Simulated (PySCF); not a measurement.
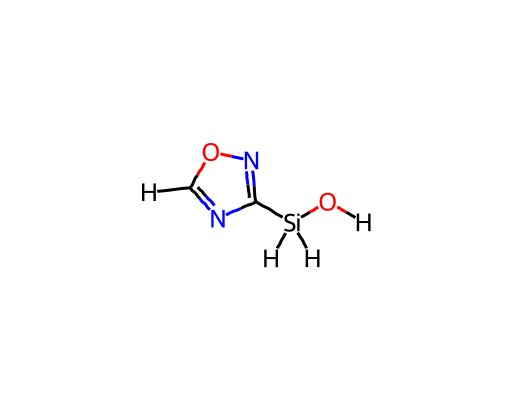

Structural formula above. The geometry was computed by an optimisation with PBE0-D3(BJ)/def2-SVP. No frequency run is at hand to confirm it as a minimum.

Describe the 3D structure.

Formula C₂H₄N₂O₂Si. Its SMILES string is `O[SiH2]c1ncon1`. Independent rings (smallest set): 1 of 5 members, 1 of them aromatic. Among its groups: Si–H bond, Si–O bond. The point group is Cs. Coordination: 2 O bent; 1 Si tetrahedral; 2 C trigonal planar; 2 N bent.

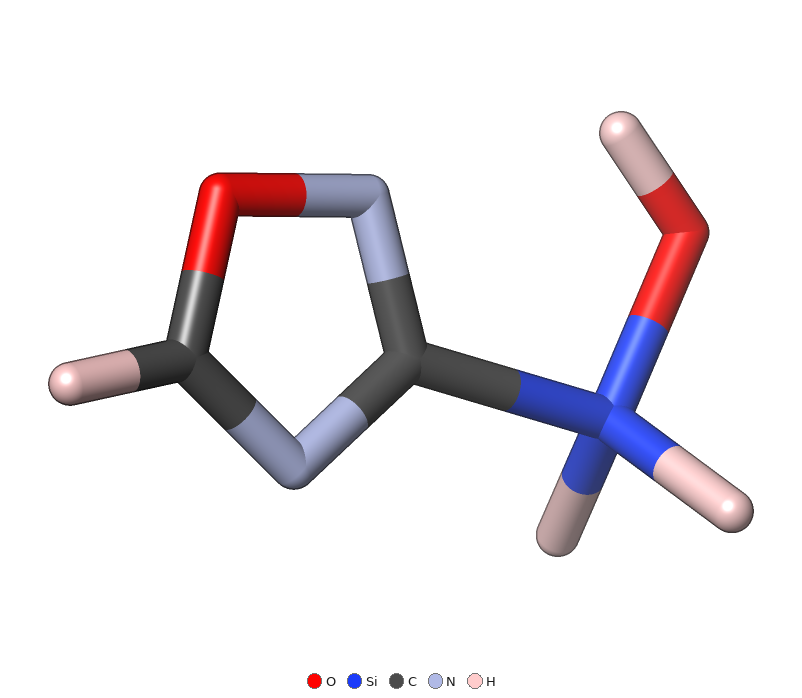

Time and hardware: the PBE0-D3(BJ)/def2-SVP geometry optimisation behind this took 78 s of wall time on one thread of Intel Xeon Platinum 8175M. Shared host.
